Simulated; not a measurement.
# Band gap of WSO (2H monolayer (Janus)) from density functionals to GW

What gap does each level of theory give for WSO (2H monolayer (Janus)), and in what time?

Method: density functionals, hybrids and G0W0, plane waves, PAW.

### Step 1. The structure

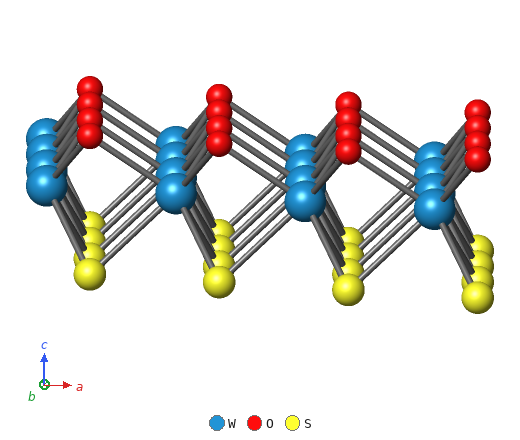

The starting structure, seen nearly edge on (tungsten blue, oxygen red, sulfur yellow). 4×4×1 cells are drawn.

The cell holds 3 atoms: 1 W, 1 O and 1 S. Its edges and angles: a = 3.005 Å, b = 3.005 Å, c = 28.800 Å, α = 90.0°, β = 90.0°, γ = 120.0°. Vacuum lies along c.

Structure file:

```cif
data_structure
_symmetry_space_group_name_H-M 'P 1'
_symmetry_Int_Tables_number 1
_cell_length_a 3.0054
_cell_length_b 3.0054
_cell_length_c 28.8000
_cell_angle_alpha 90.000
_cell_angle_beta 90.000
_cell_angle_gamma 120.000
_cell_volume 225.29
loop_
_atom_site_label
_atom_site_type_symbol
_atom_site_fract_x
_atom_site_fract_y
_atom_site_fract_z
_atom_site_occupancy
W1 W 0.33333 0.66667 0.50814 1
O2 O 0.66667 0.33333 0.54862 1
S3 S 0.66667 0.33333 0.45138 1
```

The structure was relaxed with PBE. The runs that relaxed it are not among those shown. Spin-orbit coupling is left out unless a step names it. The Coulomb interaction is cut off across the vacuum.

The logs state that the PAW files were generated under PBE.

### Step 2. PBE on the 9×9×1 mesh

Levels along a band path and on the mesh show where this functional puts the band edges.

This step: DFT, PBE, plane waves, PAW; PAW set soft_1.

Input file input.yaml:

```yaml
crystal:
  lattice:
    - [3.0054232082, 0.0, 0.0]
    - [-1.5027116041, 2.6027728474, 0.0]
    - [0.0, 0.0, 28.8]
  atoms:
    - { symbol: W, position: [0.3333333333, 0.6666666667, 0.5081420806] }
    - { symbol: O, position: [0.6666666667, 0.3333333333, 0.5486219072] }
    - { symbol: S, position: [0.6666666667, 0.3333333333, 0.4513780928] }
  periodic: [true, true, false]
kpoints:
  mp_grid: { grid: [9, 9, 1] }
  band_path:
    path:
      - [0, 0, 0]
      - [0.5, 0, 0]
      - [0.3333333333333, 0.3333333333333, 0]
      - [0, 0, 0]
    npoints: 10
hamiltonian:
  xc: pbe
  pseudopotentials: { kind: paw, paw: { folder: soft_1 } }
scf:
  occupations: { method: fermi_dirac, width: 0.02 }
  n_extra_bands: 5
output:
  eigenvalues: true
  write_density: true
  write_potential: true
  elf: true
  volumetric_format: npy
```

Started as:

```console
$ dft run input.yaml --threads 4 --pin off --max-ram 17510MiB --backend cpu --events-out ev --progress --plain --runs-dir out
```

Numbers of over 12 decimals in the logs are rounded to 6 here.

What it wrote:

```text
scf.n_extra_bands = 5 over 13 filled bands (N_el = 26.0): the run solves 18 bands
Engine: dft, x86_64-unknown-linux-gnu
Pseudopotentials: kind: paw
Pseudopotential: W, paw, valence charge 14, recommended cutoff 420 eV (normal), soft_1/W.paw
Pseudopotential: O, paw, valence charge 6, recommended cutoff 420 eV (normal), soft_1/O.paw
Pseudopotential: S, paw, valence charge 6, recommended cutoff 420 eV (normal), soft_1/S.paw
Functional definition: PBE
  parameter kappa = 0.804
  parameter beta = 0.066725
  exchange = pbe_x(kappa = kappa, mu = beta*pi^2/3)
  correlation = pbe_c(beta = beta)
Crystal: 3 atoms, lattice volume = 225.286 Å³
Basis set: ecut = 420 eV, 4249 PW (Γ)
Bands: 18, of which v1, the nominal top of the filled ones, is band 13 counted from 1 (12 counted from 0)
Symmetry: 6 space group operations
Space group: P3m1 (ITA 156), of the structure as read, at distance tolerance 6.1e-5 Å
k-points: 12 of 81 (time reversal used)
Non-local potential: W, projectors of the file, l = 0: 3, l = 1: 2, l = 2: 2, l = 3: 1
Non-local potential: O, projectors of the file, l = 0: 2, l = 1: 2, l = 2: 1
Non-local potential: S, projectors of the file, l = 0: 2, l = 1: 2, l = 2: 1
PAW form: soft (Blöchl's): semilocal exchange-correlation on the pseudo side does not see the compensation charge
PAW one-centre angular grid: W, 590 points (default); XC on 64 Gauss nodes
PAW one-centre angular grid: O, 110 points (default); XC on 64 Gauss nodes
PAW one-centre angular grid: S, 110 points (default); XC on 64 Gauss nodes
Initial density: superposition of atomic densities (neutral atoms: chi_scale 0, normalization atom)
Initial wavefunctions: pseudopotential atomic-orbital guess
Functional: x = pbe(κ = 0.804, μ = 0.219515), c = pbe(β = 0.066725)
SCF iter   1: F=—  HF=-11858.380157 eV  |F-HF|=—  |Δ(HF+E_count)|=         —  Δρ=5.15e-2  dr2=7.16e0  ethr=3.10e-3  ⟨swp⟩=17.0  Hψ=2418  notcnv=0
preconditioner: auto → none  [insulator: Δε(μ)=2.181 eV  Ē_g=11.727 eV  σ=0.020 eV  W_gap=1.00  n_scr=16 (ndim 8)  ℏωp=10.5 eV  f_vac=0.775  D(μ)=0.00/eV (n_scr^D=0)  ε∞_Penn≈1.8]
SCF iter   2: F=—  HF=-11860.441007 eV  |F-HF|=—  |Δ(HF+E_count)|=    2.06e0  Δρ=9.11e-2  dr2=4.75e1  ethr=3.10e-3  ⟨swp⟩=6.6  Hψ=923  notcnv=0  defer=12  recentre
preconditioner: auto → LDOS  [insulator: Δε(μ)=0.096 eV  Ē_g=9.827 eV  σ=0.020 eV  W_gap=0.75  n_scr=16 (ndim 8)  ℏωp=10.5 eV  f_vac=0.781  D(μ)=1.68/eV (n_scr^D=10)  ε∞_Penn≈2.1  β→1.0]
SCF iter   3: F=—  HF=-11857.215096 eV  |F-HF|=—  |Δ(HF+E_count)|=    3.23e0  Δρ=2.75e-2  dr2=2.22e0  ethr=3.10e-3  ⟨swp⟩=5.6  Hψ=828  notcnv=0
SCF iter   4: F=—  HF=-11857.090426 eV  |F-HF|=—  |Δ(HF+E_count)|=   1.25e-1  Δρ=1.29e-2  dr2=2.92e0  ethr=3.10e-3  ⟨swp⟩=4.7  Hψ=670  notcnv=0  defer=12
SCF iter   5: F=—  HF=-11856.784616 eV  |F-HF|=—  |Δ(HF+E_count)|=   3.06e-1  Δρ=4.82e-3  dr2=6.45e-2  ethr=3.10e-3  ⟨swp⟩=3.9  Hψ=465  notcnv=0  defer=12
SCF iter   6: F=—  HF=-11856.781038 eV  |F-HF|=—  |Δ(HF+E_count)|=   3.58e-3  Δρ=1.46e-3  dr2=2.14e-2  ethr=2.48e-4  ⟨swp⟩=3.9  Hψ=559  notcnv=0  defer=12
SCF iter   7: F=—  HF=-11856.778970 eV  |F-HF|=—  |Δ(HF+E_count)|=   2.07e-3  Δρ=5.49e-4  dr2=2.15e-3  ethr=8.24e-5  ⟨swp⟩=3.2  Hψ=326  notcnv=0  defer=12
SCF iter   8: F=—  HF=-11856.779040 eV  |F-HF|=—  |Δ(HF+E_count)|=   7.00e-5  Δρ=2.10e-4  dr2=3.01e-4  ethr=8.26e-6  ⟨swp⟩=3.6  Hψ=516  notcnv=0  defer=12
SCF iter   9: F=—  HF=-11856.779016 eV  |F-HF|=—  |Δ(HF+E_count)|=   2.37e-5  Δρ=7.70e-5  dr2=3.21e-5  ethr=1.16e-6  ⟨swp⟩=3.2  Hψ=331  notcnv=0  defer=12
SCF iter  10: F=—  HF=-11856.778998 eV  |F-HF|=—  |Δ(HF+E_count)|=   1.83e-5  Δρ=3.87e-5  dr2=7.07e-6  ethr=1.24e-7  ⟨swp⟩=3.7  Hψ=446  notcnv=0  defer=12
SCF iter  11: F=—  HF=-11856.778997 eV  |F-HF|=—  |Δ(HF+E_count)|=   7.16e-7  Δρ=2.21e-5  dr2=2.87e-6  ethr=2.72e-8  ⟨swp⟩=1.9  Hψ=299  notcnv=0  defer=12
SCF iter  12: F=-11856.778997 eV  HF=-11856.778997 eV  |F-HF|=8.64e-8  |Δ(HF+E_count)|=   2.72e-7  Δρ=2.69e-6  dr2=9.04e-8  ethr=3.85e-10  ⟨swp⟩=16.6  Hψ=1426  notcnv=0
SCF 1 converged in 12 iterations: F = -11856.778997 eV  dr2 = 9.04e-8
[...]
NSCF: frozen V_eff on 31 k-points
WARN: The output density's exchange-correlation potential varies sharply where the density is thin. Do not read a vacuum level from v_tot or v_xc, or from such a field of the output density. On a cell that repeats whose density bears no net charge and no dipole along the vacuum's axis use v_es (v_loc + v_h of the components); under efield.dipole_correction with no amplitude use v_es + v_field, which holds any externa [...]
SCF converged after 12 iterations
Free energy (F): -11856.778997 eV
Harris-Foulkes:  -11856.778997 eV  (|F-HF|=8.64e-8)
Internal energy: -11856.778997 eV  (E = F + TS)
E sigma→0 (E₀):  -11856.778997 eV
Fermi energy:    -4.842684 eV
--- Per-component energies (eV) ---
  E_band       = -655.996255
  E_kinetic    = 694.718636
  E_local      = -47820.802204  (includes V_loc(G=0)·N_el)
  E_nonlocal   = 61.333535
  E_hartree    = 23513.777112
  E_xc         = -427.848014
  E_vxc        = -404.998057  (∫ρ·V_xc dr)
  E_paw        = -9348.069444  (= ΣΔE_a)
  E_vpaw       = -213.811907  (= ΣTr[D̂ρ^β])
  E_aug_tail   = 0.000891  (compensation charges beyond the density's cutoff)
  E_ewald      = 21470.110490
  E_smearing   = -0.000000  (= −TS)
  E_closure    = -0.000000  (closes the sum)
  Σ components = -11856.778997   (vs F -11856.778997, Δ=0.00e0)
--- Band table (eV; the first three rows and the last of 12) ---
  k-point 0: bands = [... 9 lower, -9.1036, -7.8392, -7.8392, -5.6121, -3.2753, -3.2753, -2.7478, -2.7478, ... 1 higher]
  k-point 1: bands = [... 9 lower, -9.1452, -8.2158, -8.0175, -5.8561, -3.4423, -3.2785, -3.0219, -2.4845, ... 1 higher]
  k-point 2: bands = [... 9 lower, -9.9395, -8.4802, -8.2252, -6.6090, -3.6604, -3.3128, -2.8127, -1.8292, ... 1 higher]
  k-point 11: bands = [... 9 lower, -10.6445, -9.8204, -8.8193, -6.5600, -4.0594, -2.4802, -1.6243, -0.8737, ... 1 higher]
```

Run time: 2.7 s. Hardware: 4 threads of Intel Xeon 6975P-C (Granite Rapids), shared host; peak memory 0.5 GiB.

This step gave:

```
filled bands                    : 13
gap                             : 1.553 eV
valence top at                  : Γ
conduction bottom at            : K
least direct gap                : 2.327 eV
cell height                     : 28.80 Å
thickness between outer atoms   : 2.801 Å
ionisation potential (top face) : 6.420 eV
electron affinity (top face)    : 4.867 eV
```

Over mesh and path the gap is 1.553 eV, from k = Γ to k = (0.333, 0.333, 0.000). The least direct gap found is 2.327 eV, at k = (0.050, 0.000, 0.000). The program's warnings for this run: xc potential rough in thin density.

### Step 3. PBE+SOC on the 9×9×1 mesh

This run has two-component orbitals with spin-orbit coupling.

This step: DFT, PBE with spin-orbit coupling, plane waves, PAW; PAW set soft_1.

input.yaml, the sections that differ from step 2:

```yaml
hamiltonian:
  xc: pbe
  pseudopotentials: { kind: paw_fr, paw: { folder: soft_1 } }
scf:
  occupations: { method: fixed }
  n_extra_bands: 10
magnetization:
  noncollinear: true
  spin_orbit: true
output:
  eigenvalues: true
# crystal, kpoints: as in step 2
```

What it wrote:

```text
[...]
non-collinear run that drives no moment, with spin-orbit: no starting moment large enough to seed its density (crystal.atoms[].spin), no starting occupations that ask for one, no magnetisation constraint and no magnetic field, so the semilocal B_xc is pinned to zero
Crystal: 3 atoms, lattice volume = 225.286 Å³
Basis set: ecut = 420 eV, 4249 PW (Γ)
Bands: 36, of which v1, the nominal top of the filled ones, is band 26 counted from 1 (25 counted from 0)
Symmetry: 6 space group operations + 6 with time reversal
[...]
k-points: 12 of 81 (time reversal used)
Projection manifold: j_resolved (fully-relativistic pseudo-atomic orbitals)
[...]
Magnetization: |M| = 0.0000 μB,  M = (+0.0000, +0.0000, +0.0000) μB
Absolute magnetization: 0.0000 μB (∫|m|)
  site 0: m = (+0.0000, +0.0000, +0.0000) μB, |m| = 0.0000 μB  (R = 0.86 Å)
  site 1: m = (+0.0000, +0.0000, +0.0000) μB, |m| = 0.0000 μB  (R = 0.86 Å)
  site 2: m = (+0.0000, +0.0000, +0.0000) μB, |m| = 0.0000 μB  (R = 0.98 Å)
Free energy (F): -11881.398071 eV
[...]
Internal energy: -11881.398071 eV  (E = F + TS)
E sigma→0 (E₀):  -11881.398071 eV
Fermi energy:    -5.607890 eV
[...]
--- Band table (eV; the first three rows and the last of 12) ---
  k-point 0: bands = [... 22 lower, -7.8244, -7.8244, -5.6079, -5.6079, -3.3514, -3.3514, -3.2411, -3.2411, ... 6 higher]
  k-point 1: bands = [... 22 lower, -8.0357, -7.9672, -5.8535, -5.8473, -3.6073, -3.4999, -3.2424, -3.1380, ... 6 higher]
  k-point 2: bands = [... 22 lower, -8.2409, -8.1605, -6.6182, -6.5798, -3.8208, -3.6109, -3.3196, -3.2590, ... 6 higher]
  k-point 11: bands = [... 22 lower, -8.8516, -8.7915, -6.7519, -6.3537, -4.0879, -4.0806, -2.5341, -2.4506, ... 6 higher]
  ° read free of the cell's end (the report's vacuum.weakly_bound_levels)
[key lines of the parts left out:]
SCF converged after 11 iterations
```

Elapsed: 13 s, on 4 threads; peak memory 1 GiB.

Numbers from this step:

```yaml
filled_bands: 26
gap: 1.520 eV
valence_top_at: Γ
conduction_bottom_at: K
least_direct_gap: 2.183 eV
cell_height: 28.80 Å
thickness_between_outer_atoms: 2.801 Å
ionisation_potential_top_face: 6.413 eV
electron_affinity_top_face: 4.893 eV
```

Over mesh and path the gap is 1.520 eV, from k = Γ to k = (0.333, 0.333, 0.000). The least direct gap found is 2.183 eV, at k = (0.033, 0.033, 0.000). PBE+SOC against PBE: 1.520 − 1.553 = −0.033 eV, with the same mesh, set of files (read in its fully relativistic form for the spin-orbit run) and cutoff, and both edges at the same k points.

### Step 4. r2SCAN on the 9×9×1 mesh

r2SCAN is a meta-GGA: it depends on the kinetic-energy density as well as on the density and its gradient.

This step: DFT, r2SCAN, plane waves, PAW; PAW set soft_1.

Input file input.yaml:

```yaml
crystal:
  lattice:
    - [3.0054232082, 0.0, 0.0]
    - [-1.5027116041, 2.6027728474, 0.0]
    - [0.0, 0.0, 28.8]
  atoms:
    - { symbol: W, position: [0.3333333333, 0.6666666667, 0.5081420806] }
    - { symbol: O, position: [0.6666666667, 0.3333333333, 0.5486219072] }
    - { symbol: S, position: [0.6666666667, 0.3333333333, 0.4513780928] }
  periodic: [true, true, false]
kpoints:
  mp_grid: { grid: [9, 9, 1] }
  band_path:
    path:
      - [0.0, 0.0, 0.0]
      - [0.5, 0.0, 0.0]
      - [0.3333333333, 0.3333333333, 0.0]
      - [0.05, 0.0, 0.0]
    npoints: 1
hamiltonian:
  xc: r2scan
  pseudopotentials: { kind: paw, paw: { folder: soft_1 } }
scf:
  occupations: { method: fixed }
  n_extra_bands: 5
output:
  eigenvalues: true
  write_density: true
  write_potential: true
  elf: true
  volumetric_format: npy
```

What it wrote:

```text
[...]
Crystal: 3 atoms, lattice volume = 225.286 Å³
Basis set: ecut = 500 eV, 5817 PW (Γ), exchange–correlation on 96×96×864 points (64 copies of the dense FFT grid, shifted against one another)
Bands: 18, of which v1, the nominal top of the filled ones, is band 13 counted from 1 (12 counted from 0)
Symmetry: 6 space group operations
[...]
k-points: 12 of 81 (time reversal used)
[...]
--- Band table (eV; the first three rows and the last of 12) ---
  k-point 0: bands = [... 9 lower, -9.4853, -8.1722, -8.1722, -5.8412, -3.2989, -3.2989, -2.7704, -2.7704, ... 1 higher]
  k-point 1: bands = [... 9 lower, -9.5339, -8.5593, -8.3545, -6.0941, -3.4700, -3.3310, -2.9951, -2.4757, ... 1 higher]
  k-point 2: bands = [... 9 lower, -10.3444, -8.8481, -8.5740, -6.8629, -3.6926, -3.3832, -2.7658, -1.7927, ... 1 higher]
  k-point 11: bands = [... 9 lower, -11.0737, -10.2173, -9.2199, -6.8194, -4.1812, -2.4741, -1.6118, -0.7797, ... 1 higher]
[key lines of the parts left out:]
SCF converged after 11 iterations
Free energy (F): -11874.100455 eV
Fermi energy:    -5.841176 eV
```

It took 3.9 s on 4 threads; peak memory 0.9 GiB; 14 s of CPU time.

This step gave:

* gap: 1.660 eV
* valence top at: Γ
* conduction bottom at: K
* least direct gap: 2.538 eV
* ionisation potential (top face): 6.699 eV
* electron affinity (top face): 5.039 eV

Over mesh and listed points the gap is 1.660 eV, from k = Γ to k = (0.333, 0.333, 0.000). The least direct gap found is 2.538 eV, at k = (0.050, 0.000, 0.000). r2SCAN against PBE: 1.660 − 1.553 = +0.107 eV. The runs also differ in plane-wave cutoff (420 eV and 500 eV), so how much of this comes from the functional alone is not known. The program's warnings for this run: metallic iterate; xc potential rough in thin density.

### Step 5. HSE06 on the 6×6×1 mesh

HSE06 mixes in a quarter of exact exchange at short range.

This step: DFT, HSE06, plane waves, PAW; PAW set soft_1.

input.yaml, as its differences from that of step 4:

```diff
@@ -11,3 +11,3 @@
 kpoints:
-  mp_grid: { grid: [9, 9, 1] }
+  mp_grid: { grid: [6, 6, 1] }
   band_path:
@@ -20,3 +20,3 @@
 hamiltonian:
-  xc: r2scan
+  xc: hse06
   pseudopotentials: { kind: paw, paw: { folder: soft_1 } }
@@ -25,2 +25,3 @@
   n_extra_bands: 5
+  convergence: { dr2_threshold: 1.0e-10 }
 output:
```

What it wrote:

```text
[...]
davidson cushion auto → on  (no smearing: the cushion is to keep the highest requested band from converging to the state above it; pin scf.eigensolver.cushion to override)
Crystal: 3 atoms, lattice volume = 225.286 Å³
Basis set: ecut = 420 eV, 4249 PW (Γ)
Bands: 18, of which v1, the nominal top of the filled ones, is band 13 counted from 1 (12 counted from 0)
Symmetry: 6 space group operations
[...]
k-points: 7 of 36 (time reversal used)
[...]
k-point 0: bands = [... 9 lower, -10.1304, -8.6100, -8.6100, -6.1466, -3.0255, -3.0255, -2.4412, -2.4412, ... 1 higher]
  k-point 1: bands = [... 9 lower, -10.4610, -9.3187, -8.9507, -6.8169, -3.3789, -3.1127, -2.6764, -1.7603, ... 1 higher]
  k-point 2: bands = [... 9 lower, -11.7934, -9.5950, -8.9725, -7.8925, -3.2996, -2.8920, -1.8995, -0.7444, ... 1 higher]
  k-point 6: bands = [... 9 lower, -11.9388, -10.9501, -9.8824, -7.1425, -4.0073, -2.1376, -1.2024, -0.3114, ... 1 higher]
  the weakly bound empty levels are not read free of the cell's end (exact_exchange)
[key lines of the parts left out:]
Free energy (F): -11857.797653 eV
Fermi energy:    -6.146556 eV
```

Run time: 26 s. Hardware: 4 threads; peak memory 2.5 GiB; 92 s of CPU time.

This step gave:

- gap: 2.139 eV
- valence top at: Γ
- conduction bottom at: K
- least direct gap: 3.117 eV
- ionisation potential (top face): 7.079 eV
- electron affinity (top face): 4.940 eV
- exact-exchange fraction: 0.25

Over mesh and listed points the gap is 2.139 eV, from k = Γ to k = (0.333, 0.333, 0.000). The least direct gap found is 3.117 eV, at k = (0.050, 0.000, 0.000). HSE06 against PBE: 2.139 − 1.553 = +0.586 eV. The runs also differ in mesh (9×9×1 and 6×6×1), so how much of this comes from the functional alone is not known. The program's warnings for this run: metallic iterate; xc potential rough in thin density.

### Step 6. PBE0 on the 6×6×1 mesh

PBE0 mixes in a quarter of exact exchange at all distances.

This step: DFT, PBE0, plane waves, PAW; PAW set soft_1.

input.yaml, as its differences from that of step 5:

```diff
@@ -20,3 +20,3 @@
 hamiltonian:
-  xc: hse06
+  xc: pbe0
   pseudopotentials: { kind: paw, paw: { folder: soft_1 } }
@@ -25,3 +25,2 @@
   n_extra_bands: 5
-  convergence: { dr2_threshold: 1.0e-10 }
 output:
```

What it wrote:

```text
[...]
Crystal: 3 atoms, lattice volume = 225.286 Å³
Basis set: ecut = 420 eV, 4249 PW (Γ)
Bands: 18, of which v1, the nominal top of the filled ones, is band 13 counted from 1 (12 counted from 0)
Symmetry: 6 space group operations
[...]
k-points: 7 of 36 (time reversal used)
[...]
k-point 0: bands = [... 9 lower, -10.5399, -8.9877, -8.9877, -6.4957, -2.6691, -2.6691, -2.0754, -2.0754, ... 1 higher]
  k-point 1: bands = [... 9 lower, -10.8662, -9.7118, -9.3346, -7.1836, -3.0236, -2.7566, -2.3128, -1.3837, ... 1 higher]
  k-point 2: bands = [... 9 lower, -12.1989, -9.9950, -9.3610, -8.2839, -2.9326, -2.5315, -1.5264, -0.3594, ... 1 higher]
  k-point 6: bands = [... 9 lower, -12.3518, -11.3550, -10.2825, -7.5033, -3.6755, -1.7681, -0.8181, 0.0767, ... 1 higher]
  the weakly bound empty levels are not read free of the cell's end (exact_exchange)
[key lines of the parts left out:]
Free energy (F): -11855.600235 eV
Fermi energy:    -6.495679 eV
```

Wall time 26 s (4 threads); peak memory 2.6 GiB.

Numbers from this step:

```yaml
gap: 2.820 eV
valence_top_at: Γ
conduction_bottom_at: K
least_direct_gap: 3.819 eV
ionisation_potential_top_face: 7.434 eV
electron_affinity_top_face: 4.614 eV
exact_exchange_fraction: 0.25
```

Over mesh and listed points the gap is 2.820 eV, from k = Γ to k = (0.333, 0.333, 0.000). The least direct gap found is 3.819 eV, at k = (0.050, 0.000, 0.000). PBE0 against HSE06: 2.820 − 2.139 = +0.681 eV, with the same mesh, files and cutoff, and both edges at the same k points. The program's warnings for this run: metallic iterate; xc potential rough in thin density.

(Part 1 of 2 ends here.)

[Paths, hosts, dates, memory and timing lines, banners, echoed tables and standing remarks are left out of the program output.]

[Logs are printed without paths, hosts, clocks, repeated set-up lines and the standing remarks that a program may print on its own settings, such as how far it seeks lower states.]

[Runs of the session that timed out or met a known fault of the program may be left out.]

[Cells called generated may have been cut or substituted from an entry of the Crystallography Open Database or the Materials Project.]

[Hosts, paths, dates, database ids (printed as entryN), source tags and the programs' standing remarks are cut or masked in the printed files.]
